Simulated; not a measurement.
# Zr4CN3: a trial structure relaxed

Aim: relax Zr4CN3 from this start, BaMg4Si3 type (P4/mmm, No. 123), and see where it ends.

Program: an electronic-structure code. Level of theory: DFT PBE, scalar-relativistic, plane waves, PAW. These are calculated values, not measurements.

### 1 The system as given

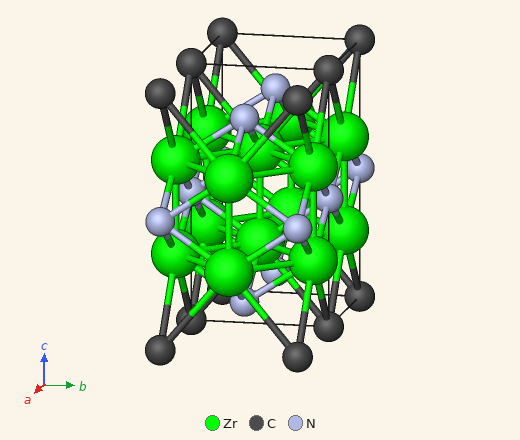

Start, viewed slightly off an axis; zirconium green, carbon dark grey, nitrogen light blue. 2×1×1 cells are drawn. Atoms on the faces are drawn again on the opposite ones.

As a file:

```
Zr C N
1.0
     3.83319    0.00000    0.00000
     0.00000    3.83319    0.00000
     0.00000    0.00000    7.16099
Zr C N
4 1 3
Direct
  0.00000 0.50000 0.31760
  0.50000 0.00000 0.31760
  0.00000 0.50000 0.68240
  0.50000 0.00000 0.68240
  0.00000 0.00000 0.00000
  0.00000 0.00000 0.50000
  0.50000 0.50000 0.14270
  0.50000 0.50000 0.85730
```

### 2 Probe: one point at the start

File input.yaml:

```yaml
crystal:
  lattice:
    - [3.8331889134, 0.0, 0.0]
    - [0.0, 3.8331889134, 0.0]
    - [0.0, 0.0, 7.160993709]
  atoms:
    - { symbol: Zr, position: [0.0, 0.5, 0.3176] }
    - { symbol: Zr, position: [0.5, 0.0, 0.3176] }
    - { symbol: Zr, position: [0.0, 0.5, 0.6824] }
    - { symbol: Zr, position: [0.5, 0.0, 0.6824] }
    - { symbol: C, position: [0.0, 0.0, 0.0] }
    - { symbol: "N", position: [0.0, 0.0, 0.5] }
    - { symbol: "N", position: [0.5, 0.5, 0.1427] }
    - { symbol: "N", position: [0.5, 0.5, 0.8573] }
basis:
  ecutwfc: 420
kpoints:
  mp_grid: { grid: [6, 6, 4] }
hamiltonian:
  xc: pbe
scf:
  occupations: { method: gaussian, width: 0.1 }
  lower_state_search: "off"
output:
  forces: true
  stress: true
  eigenvalues: true
```

Run with:

```console
dft run input.yaml --threads 1 --pin off --max-ram 2560MiB --backend cpu --events-out ev --progress --plain --runs-dir out
```

Standard output, cut to the lines that bear on the results:

```text
[...]
SCF converged after 8 iterations
Free energy (F): -18133.079854 eV
[...]
E sigma→0 (E₀):  -18133.066516 eV
Entropy (-TS):   -0.026675 eV (-3.334 meV/atom)
Fermi energy:    14.993019 eV
[...]
--- Forces (eV/Å), atoms counted from 1 ---
  atom   1  Zr     0.00000000     0.00000000    -5.66640483
  atom   2  Zr    -0.00000000     0.00000000    -5.66640483
  atom   3  Zr     0.00000000     0.00000000     5.66640483
  atom   4  Zr     0.00000000     0.00000000     5.66640483
  atom   5  C     -0.00000000     0.00000000     0.00000000
  atom   6  N     -0.00000000     0.00000000     0.00000000
  atom   7  N      0.00000000     0.00000000     2.28063154
  atom   8  N      0.00000000     0.00000000    -2.28063154
[...]
--- Stress (GPa, compression-positive) ---
       22.693541       0.000000       0.000000
        0.000000      22.693541       0.000000
        0.000000       0.000000      -3.780156
  P = ⅓ Tr σ = 13.8690 GPa (138.690 kbar)
--- Band table (eV; the first three rows and the last of 30) ---
[...]
```

Run time: 8.3 s. Hardware: 1 thread of Arm Neoverse V2, shared host; peak memory 0.4 GiB.

From the probe: pressure 13.9 GPa, largest force 5.67 eV/Å, gap on this mesh none (metal). With stress or forces this large, a rough relaxation on a coarse mesh goes ahead of the careful one.

(Part 1 of 3 ends here.)
